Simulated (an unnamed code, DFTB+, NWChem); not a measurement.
## A small benchmark: dipole moment

8 molecules with oxygen; the dipole moment in D, computed less measured. Shapes, held fixed at every level: PBE0-D4/def2-TZVP. No vibrational averaging. Dipoles are compared by magnitude; molecules under 1 D, whose direction can flip, are left out. Programs: unnamed code, DFTB+ 25.1, NWChem 7.3.0. A level may come from different programs for different species; with the same settings they agree closely. Measured values: NIST CCCBDB.

Levels: A = DFTB1; B = PBE-D4/def2-TZVPP; C = PBE0/def2-SVP; D = B3LYP-D4/def2-TZVPP.

```tsv
molecule	measured	A	B	C	D
H2O (water)	1.85	+0.28	+0.04	+0.15	+0.09
H2CO (formaldehyde)	2.33	+1.38	-0.21	-0.14	-0.02
C2H2O (ethenone)	1.42	-0.49	-0.09	-0.07	+0.03
CH4O (methanol)	1.70	+0.49	-0.14	-0.03	-0.06
C2H4O (oxirane)	1.89	+1.82	-0.19	+0.04	-0.02
C3H4O (cyclopropanone)	2.67	+1.27	+0.10	+0.02	+0.27
C2H6O (dimethyl ether)	1.30	+0.83	-0.20	0.00	-0.09
C3H6O (acetone)	2.88	+2.21	-0.02	-0.01	+0.11
```

(1) Sum up the errors.

Answers

(1) 
```tsv
level	kind	mean error	mean absolute error	worst case
DFTB1	semi-empirical	+0.974	1.096	C3H6O
PBE-D4/def2-TZVPP	GGA	-0.089	0.124	H2CO
PBE0/def2-SVP	global hybrid	-0.005	0.058	H2O
B3LYP-D4/def2-TZVPP	global hybrid	+0.039	0.086	C3H4O
```

On this set PBE0/def2-SVP has the smallest mean absolute error and DFTB1 the largest. DFTB1 is too high in 7 of 8; PBE-D4/def2-TZVPP is too low in 6 of 8. The levels differ in basis as well as in method. The set is small.

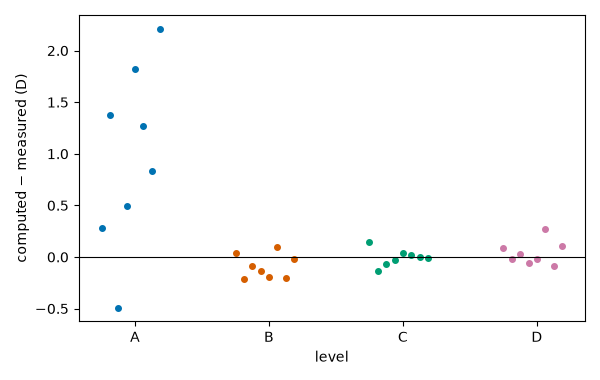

Errors of each level, one point a molecule.

Timing: PBE0-D4/def2-TZVP vibrational analysis in the unnamed code (8 runs), 0.8 s to 2.3 min each on 2 to 4 threads. Each time covers all that its run computed. Some hosts were shared, and the unnamed code was a development build.
